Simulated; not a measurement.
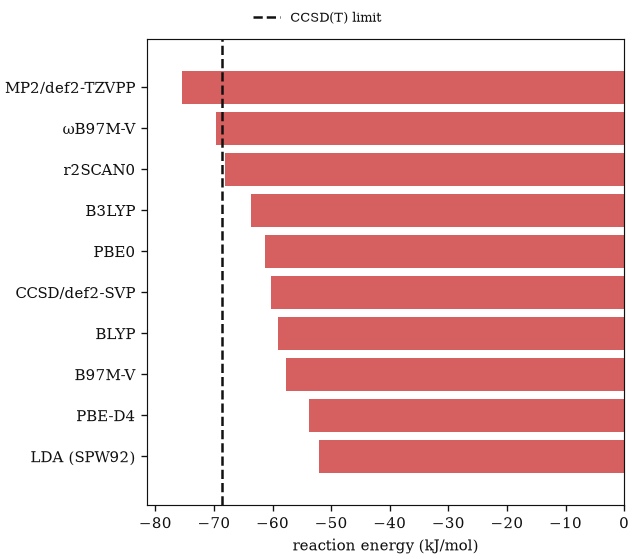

Electronic reaction energy of C₂H₁₁NSi₂ (CC[SiH](N)[SiH3]) + AlH₃Se ([AlH2][SeH]) → AlSiH₅Se ([AlH2][Se][SiH3]) + C₂H₉NSi (CC[SiH2]N) (SMILES in brackets) at several levels (functionals in def2-TZVPP unless a basis is named), isolated molecules at PBE0-D4 triple-zeta geometries, minima by their frequencies, no zero-point or thermal terms. The line is frozen-core CCSD(T) at the basis limit (MP2 extrapolated from triple and quadruple zeta, plus CCSD(T) less MP2 in a smaller set). No dispersion term is added to r2SCAN0, B3LYP, PBE0 and BLYP. The distance of MP2/def2-TZVPP and CCSD/def2-SVP to the limit includes basis error. The limit lies 4.0 kJ/mol from CCSD(T)/def2-TZVPP, so the line itself is uncertain by a part of that.

**What do zero-point energy and temperature add?**

Zero-point change 4.2 kJ/mol; at 298.15 K and 1 bar the CCSD(T) limit plus thermal terms gives an enthalpy of reaction of −65.3 and a free energy of −65.8 kJ/mol (harmonic PBE0-D4 modes, ideal gas).

**Which level comes closest to the line (CCSD(T) limit), and which misses most?**

Closest r2SCAN0 (−68.0 kJ/mol), against −68.6 kJ/mol; farthest LDA (SPW92) (−52.1 kJ/mol).

Caveats: no scalar relativity up to krypton; outer-core shells are correlated without core-valence functions, which makes the correlated values less sure; one conformer of each flexible molecule.
